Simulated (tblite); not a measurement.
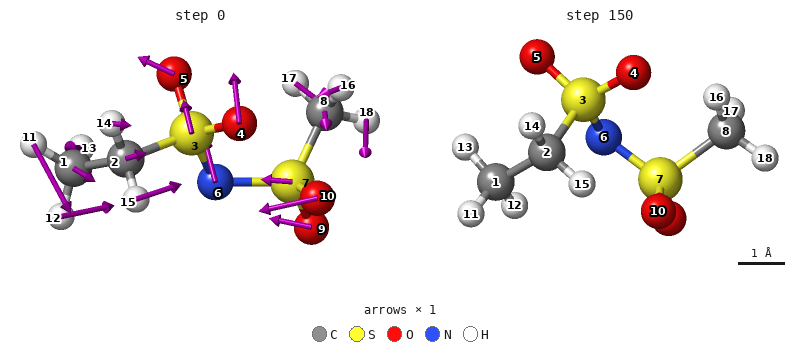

The structure of C$_{3}$H$_{8}$NO$_{4}$S$_{2}$ (charge −1) before (left) and after (right) a relaxation, at one scale. The purple arrows give the displacements, at their true length.

A ball-and-stick model, seen at a tilt.

The calculation used tblite 0.8.0, GFN2-xTB geometry optimisation, gas phase. 

**What changed between the two?**

After 150 geometry steps the energy has fallen by 1.747 eV. H11 moves most after the best rigid fit: 1.77 Å. By element the largest moves are H 1.77 Å, O 1.35 Å, N 1.12 Å, S 0.86 Å, C 0.61 Å. Near-neighbour distances that change, for instance: N6–S7 1.710 → 1.586 Å, S3–N6 1.705 → 1.588 Å, S7–O10 1.522 → 1.455 Å, S7–C8 1.765 → 1.822 Å. Bond angles that change, for instance: N6–S7–C8 115.5° → 106.9°, S7–C8–H17 114.5° → 107.2°, H16–C8–H18 105.3° → 112.1°. Groups turn about S3–N6 by about 70°, C1–C2 by about 45°, S7–C8 by about 40°. The run took 1.3 s on 1 thread of Arm Neoverse V1 (shared host).
